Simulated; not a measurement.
## Geometry relaxation of CF3

CF3, multiplicity 2, computed with PBE/def2-SVP, UKS.

The geometry was optimised with PBE/def2-SVP. Figures and captions count atoms from 1; the log counts them from 0 in places.

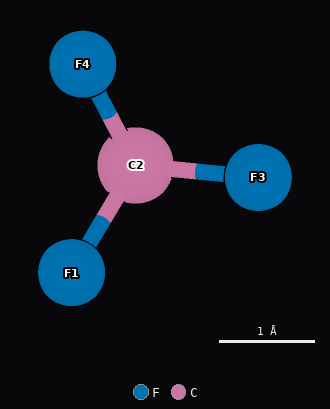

**Figure 1.** The structure as given in the input (ball-and-stick view, seen on its broad side; atoms are numbered from 1 in the order of the input).

### Results in brief

```tsv
quantity	value
outcome	converged
total energy	−336.984901 hartree
basis functions	56
largest force	0.000 eV/Å
⟨S²⟩	0.751
SCF solution under orbital rotations	stable
dipole moment	0.08 D
hardware	1 thread of Arm Neoverse V2, 24 GiB of memory available, shared host
wall time	9.3 s
peak memory	0.1 GiB
```

### Input file
```yaml
crystal:
  periodic: [false, false, false]
  atoms:
    - {symbol: F, position_ang: [-1.238819, 0.040055, 0.340198]}
    - {symbol: C, position_ang: [-0.069171, -0.104243, -0.499130]}
    - {symbol: F, position_ang: [0.680099, -1.048199, 0.301447]}
    - {symbol: F, position_ang: [0.627992, 1.112387, -0.142615]}
basis:
  gaussian:
    orbitals: def2-SVP
hamiltonian:
  xc: pbe
magnetization:
  spin_polarized: true
  initial_magnetization: 1
relax: {}
```

Run as:
```bash
dft run input.yaml --threads 1 --pin off --max-ram 3480MiB --events-out events.jsonl --progress --plain --runs-dir runs
```

### Output
```
The last accepted step is kept in runs//last_step.txt (removed where the run ends without a failure and the disk answers)
Functional definition: PBE
  name "PBE"
  parameter kappa = 0.804
  parameter beta = 0.06672455060314922
  exchange = pbe_x(kappa = kappa, mu = beta*pi^2/3)
  correlation = pbe_c(beta = beta)
602 factors; their error is unknown
mean field evaluation 1: about -9166.5766 eV, gradient 2.6e1 eV
mean field evaluation 2: about -9155.8791 eV, gradient 6.2e1 eV
mean field evaluation 4: about -9168.4943 eV, gradient 9.3e-1 eV
mean field evaluation 8: about -9168.4566 eV, gradient 1.1e-1 eV
mean field evaluation 16: about -9168.4567 eV, gradient 6.3e-6 eV
mean field -9168.45668296 eV, -336.9345684955 hartree, gradient 6.3e-6 eV, S^2 0.751614; 0 other end points of the search recorded, 0 dependent functions left out
the calculation of the forces begins
reference -9168.45669457 eV, -336.9345689224 hartree; 17, 16 occupied and 39, 40 virtual orbitals, 602 factors
relax step   1: F+E_penalty+E_count = -9168.45668296 eV  Δ(F+E_penalty+E_count) = +0.000e0 eV  max|allowed force component| = 8.732e0 eV/Å  Δτ_max = 0.0000 Å  (26 SCF iters, accepted)
these checks for a lower state are left out or cut short: starts, cluster_reference, orbital_swaps, neighbouring_geometries, increment
602 factors; their error is unknown
mean field -9169.46348499 eV, -336.9715677878 hartree, gradient 8.4e-6 eV, S^2 0.751299; 0 other end points of the search recorded, 0 dependent functions left out
the calculation of the forces begins
reference -9169.46349646 eV, -336.9715682092 hartree; 17, 16 occupied and 39, 40 virtual orbitals, 602 factors
relax step   2: F+E_penalty+E_count = -9169.46348499 eV  Δ(F+E_penalty+E_count) = -1.007e0 eV  max|allowed force component| = 2.731e0 eV/Å  Δτ_max = 0.1952 Å  (32 SCF iters, accepted)
these checks for a lower state are left out or cut short: starts, cluster_reference, orbital_swaps, neighbouring_geometries, increment
602 factors; their error is unknown
mean field evaluation 32: about -9169.7060 eV, gradient 2.0e-5 eV
mean field -9169.70600819 eV, -336.9804803512 hartree, gradient 2.0e-5 eV, S^2 0.751195; 0 other end points of the search recorded, 0 dependent functions left out
the calculation of the forces begins
reference -9169.70601980 eV, -336.9804807778 hartree; 17, 16 occupied and 39, 40 virtual orbitals, 602 factors
relax step   3: F+E_penalty+E_count = -9169.70600819 eV  Δ(F+E_penalty+E_count) = -2.425e-1 eV  max|allowed force component| = 1.743e0 eV/Å  Δτ_max = 0.0286 Å  (26 SCF iters, accepted)
these checks for a lower state are left out or cut short: starts, cluster_reference, orbital_swaps, neighbouring_geometries, increment
602 factors; their error is unknown
mean field -9169.82218142 eV, -336.9847496385 hartree, gradient 5.6e-6 eV, S^2 0.751124; 0 other end points of the search recorded, 0 dependent functions left out
the calculation of the forces begins
reference -9169.82219340 eV, -336.9847500788 hartree; 17, 16 occupied and 39, 40 virtual orbitals, 602 factors
relax step   4: F+E_penalty+E_count = -9169.82218142 eV  Δ(F+E_penalty+E_count) = -1.162e-1 eV  max|allowed force component| = 5.039e-1 eV/Å  Δτ_max = 0.0450 Å  (26 SCF iters, accepted)
these checks for a lower state are left out or cut short: starts, cluster_reference, orbital_swaps, neighbouring_geometries, increment
602 factors; their error is unknown
mean field -9169.82611795 eV, -336.9848943033 hartree, gradient 1.4e-5 eV, S^2 0.751114; 0 other end points of the search recorded, 0 dependent functions left out
the calculation of the forces begins
reference -9169.82612992 eV, -336.9848947430 hartree; 17, 16 occupied and 39, 40 virtual orbitals, 602 factors
relax step   5: F+E_penalty+E_count = -9169.82611795 eV  Δ(F+E_penalty+E_count) = -3.937e-3 eV  max|allowed force component| = 9.058e-2 eV/Å  Δτ_max = 0.0097 Å  (27 SCF iters, accepted)
these checks for a lower state are left out or cut short: starts, cluster_reference, orbital_swaps, neighbouring_geometries, increment
602 factors; their error is unknown
mean field -9169.82624314 eV, -336.9848989041 hartree, gradient 1.4e-5 eV, S^2 0.751113; 0 other end points of the search recorded, 0 dependent functions left out
the calculation of the forces begins
reference -9169.82625509 eV, -336.9848993432 hartree; 17, 16 occupied and 39, 40 virtual orbitals, 602 factors
relax step   6: F+E_penalty+E_count = -9169.82624314 eV  Δ(F+E_penalty+E_count) = -1.252e-4 eV  max|allowed force component| = 3.937e-2 eV/Å  Δτ_max = 0.0038 Å  (28 SCF iters, accepted)
these checks for a lower state are left out or cut short: starts, cluster_reference, orbital_swaps, neighbouring_geometries, increment
602 factors; their error is unknown
mean field -9169.82628351 eV, -336.9849003874 hartree, gradient 7.1e-5 eV, S^2 0.751113; 0 other end points of the search recorded, 0 dependent functions left out
the calculation of the forces begins
reference -9169.82629546 eV, -336.9849008267 hartree; 17, 16 occupied and 39, 40 virtual orbitals, 602 factors
relax step   7: F+E_penalty+E_count = -9169.82628351 eV  Δ(F+E_penalty+E_count) = -4.036e-5 eV  max|allowed force component| = 2.664e-4 eV/Å  Δτ_max = 0.0013 Å  (19 SCF iters, accepted)
602 factors; their error is unknown
mean field evaluation 64: about -9169.8698 eV, gradient 1.3e-1 eV
```

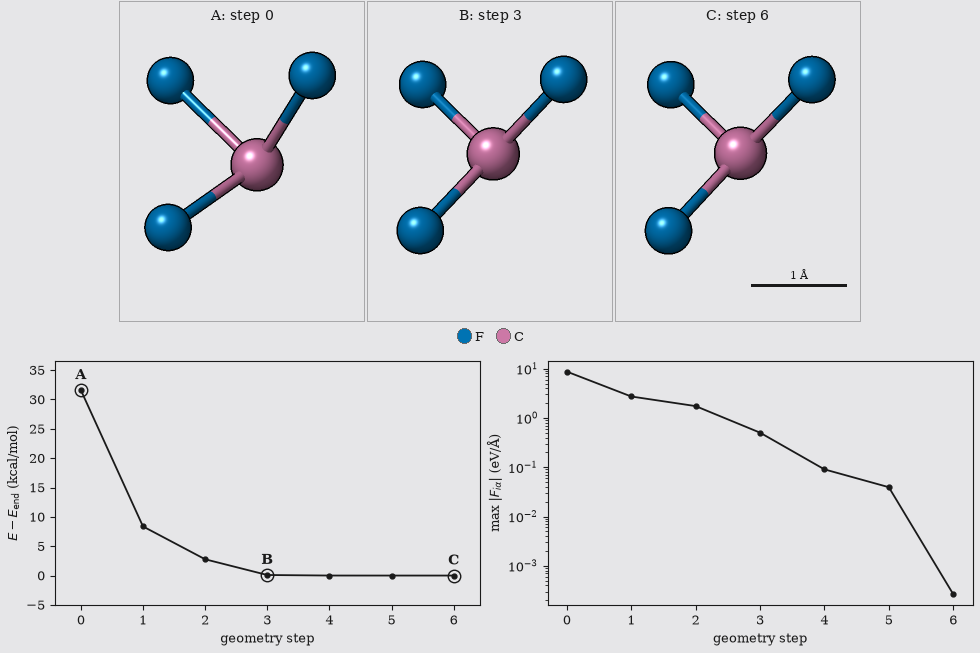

**Figure 2.** Frames of the relaxation (ball-and-stick view, seen at a tilt) above the curves, on which the letters mark them (the first geometry is step 0 here and step 1 in the log).

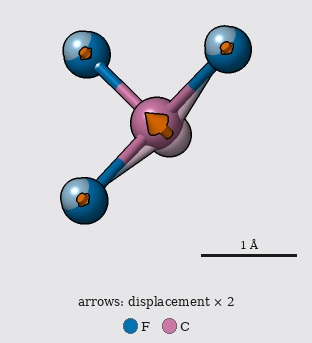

**Figure 3.** Start (faint) and end (solid) with the displacements as orange arrows, magnified 2 times (ball-and-stick view, seen at a tilt). The two geometries are laid on each other by the best rigid fit. The atom that moves furthest after the best rigid fit is C2 (0.21 Å). By element the largest moves are C 0.21 Å, F 0.07 Å. Distances before and after: C2–F3 1.447 → 1.329 Å. Among the angles that change: F1–C2–F3 99.4° → 111.3°. Over 6 geometry steps the energy falls by 31.6 kcal/mol. The largest force component goes from 8.7 to 0.00027 eV/Å. (Atoms are counted from 1 in the order of the input.)

```
mean field -9169.82628351 eV, -336.9849003874 hartree, gradient 7.1e-5 eV, S^2 0.751113; 1 other end points of the search recorded, 0 dependent functions left out
the calculation of the forces begins
reference -9169.82629546 eV, -336.9849008267 hartree; 17, 16 occupied and 39, 40 virtual orbitals, 602 factors
Total energy: -9169.82629546 eV, -336.9849008267 hartree
Atom 0 at    -1.241373     0.025565     0.270008 Å, force    -0.000043    -0.000018    -0.000088 eV/Å
Atom 1 at    -0.040384    -0.060875    -0.291471 Å, force     0.000017     0.000055     0.000266 eV/Å
Atom 2 at     0.666834    -1.056612     0.231473 Å, force     0.000014    -0.000040    -0.000085 eV/Å
Atom 3 at     0.615025     1.091922    -0.210111 Å, force     0.000012     0.000004    -0.000094 eV/Å
Dipole moment:    -0.002337    -0.003514    -0.016822 e Å
```

### Trajectory as extended XYZ (Å, eV, eV/Å), 7 frames, from step=1 to step=7
```
4
Properties=species:S:1:pos:R:3:forces:R:3 step=1 energy=-9168.45668
F    -1.2388    0.0401    0.3402    1.3744  -0.6154  -3.1556
C    -0.0692   -0.1042   -0.4991    1.2106   1.8237   8.7319
F     0.6801   -1.0482    0.3014   -1.3293   0.9180  -3.1010
F     0.6280    1.1124   -0.1426   -1.2558  -2.1262  -2.4753
4
Properties=species:S:1:pos:R:3:forces:R:3 step=2 energy=-9169.46349
F    -1.3111    0.0271    0.2858    2.7313  -0.1603  -1.1003
C    -0.0429   -0.0647   -0.3097    0.2956   0.4451   2.1314
F     0.7044   -1.1159    0.2451   -1.5720   2.2803  -1.0135
F     0.6497    1.1534   -0.2213   -1.4550  -2.5650  -0.0176
4
Properties=species:S:1:pos:R:3:forces:R:3 step=3 energy=-9169.70601
F    -1.2851    0.0253    0.2740    1.7435  -0.0595  -0.4941
C    -0.0396   -0.0597   -0.2856    0.1037   0.1561   0.7476
F     0.6892   -1.0943    0.2342   -0.9604   1.4739  -0.4396
F     0.6356    1.1286   -0.2227   -0.8869  -1.5704   0.1861
4
Properties=species:S:1:pos:R:3:forces:R:3 step=4 energy=-9169.82218
F    -1.2401    0.0264    0.2739    0.0873  -0.0355  -0.1833
C    -0.0420   -0.0634   -0.3034    0.0695   0.1053   0.5039
F     0.6670   -1.0551    0.2354   -0.0806   0.0595  -0.1797
F     0.6152    1.0921   -0.2060   -0.0762  -0.1293  -0.1409
4
Properties=species:S:1:pos:R:3:forces:R:3 step=5 energy=-9169.82612
F    -1.2405    0.0257    0.2707   -0.0080  -0.0063  -0.0297
C    -0.0407   -0.0614   -0.2940    0.0124   0.0189   0.0906
F     0.6666   -1.0558    0.2322   -0.0021  -0.0096  -0.0298
F     0.6148    1.0915   -0.2091   -0.0023  -0.0030  -0.0311
4
Properties=species:S:1:pos:R:3:forces:R:3 step=6 energy=-9169.82624
F    -1.2419    0.0255    0.2697    0.0106   0.0027   0.0119
C    -0.0402   -0.0606   -0.2903   -0.0055  -0.0082  -0.0394
F     0.6670   -1.0571    0.2311   -0.0028   0.0103   0.0122
F     0.6152    1.0923   -0.2106   -0.0024  -0.0048   0.0153
4
Properties=species:S:1:pos:R:3:forces:R:3 step=7 energy=-9169.82628
F    -1.2414    0.0256    0.2700    0.0000   0.0000  -0.0001
C    -0.0404   -0.0609   -0.2915    0.0000   0.0001   0.0003
F     0.6668   -1.0566    0.2315    0.0000   0.0000  -0.0001
F     0.6150    1.0919   -0.2101    0.0000   0.0000  -0.0001
```

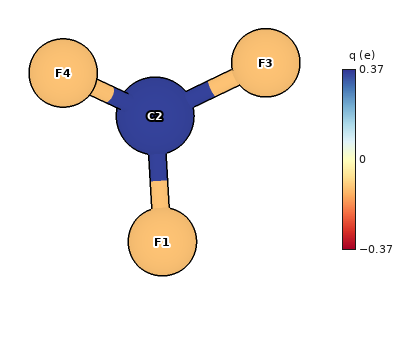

**Figure 4.** Mulliken charges, as the colour of each atom (ball-and-stick view, seen at a tilt; atoms are numbered from 1 in the order of the input; Mulliken charges depend strongly on the basis). By element: F −0.12 and C +0.35 e.
